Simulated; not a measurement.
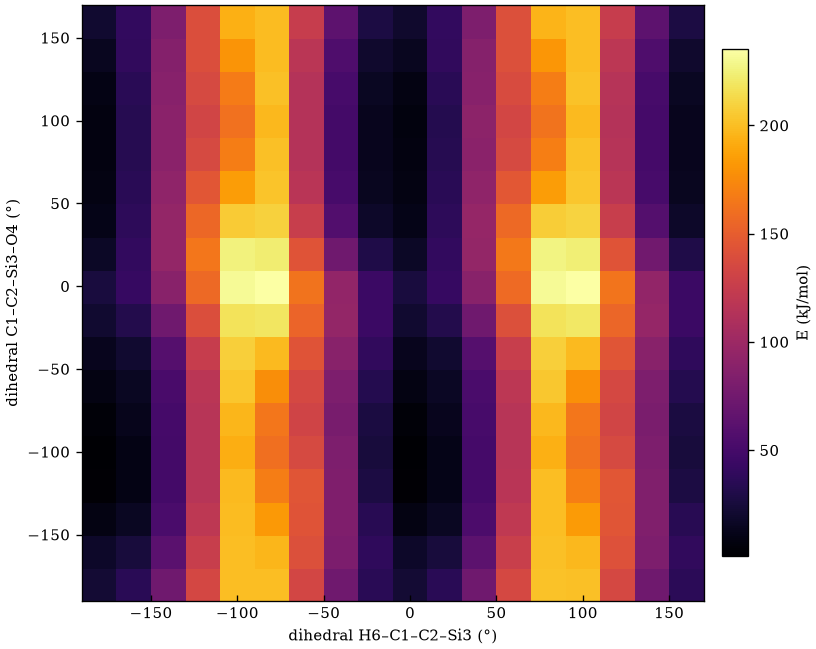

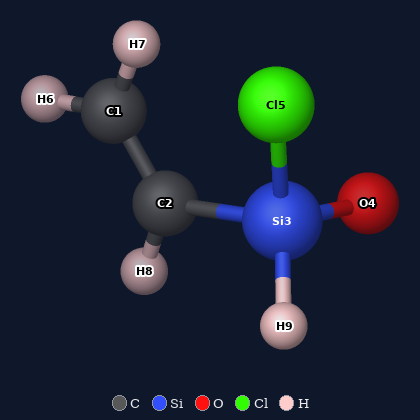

Energy landscape of C2H4ClOSi, SMILES C=C[SiH]([O])Cl, spin multiplicity 2. 
- The first coordinate is: dihedral H6–C1–C2–Si3; the second: dihedral C1–C2–Si3–O4.
- Nothing is relaxed (all other coordinates rigid).
- Grid: 18 × 18 points.
- Points are written as (first, second).
- All energies are given in kJ/mol relative to the relaxed molecule at the same level.
- Energies and slopes of some neighbouring points disagree (a jump in structure or state, or too coarse a mesh).
- Method: UKS SPW92 (LDA)/def2-SVP.

In the figure: one coloured cell a grid point. The second picture is the structure at the lowest point.

Q: Describe this landscape.

A: The lowest grid point is at (−180°, −100°), 1.1 kJ/mol from the relaxed molecule at the same level. Some other grid points that lie below all their computed neighbours, which need not make them true minima: (0°, −100°) (0.35 kJ/mol higher); (0°, 100°) (6 kJ/mol higher); (−180°, 100°) (7 kJ/mol higher). The highest grid point, (100°, 0°), lies 234 kJ/mol above the lowest.

Each point was launched as `dft run input.yaml --threads 1 --pin off --max-ram 2560MiB --backend cpu --events-out ev --progress --plain --runs-dir out`. The whole map (324 points run) took 20 min on 1 thread of Intel(R) Xeon(R) 6975P-C (Granite Rapids), on a shared host.
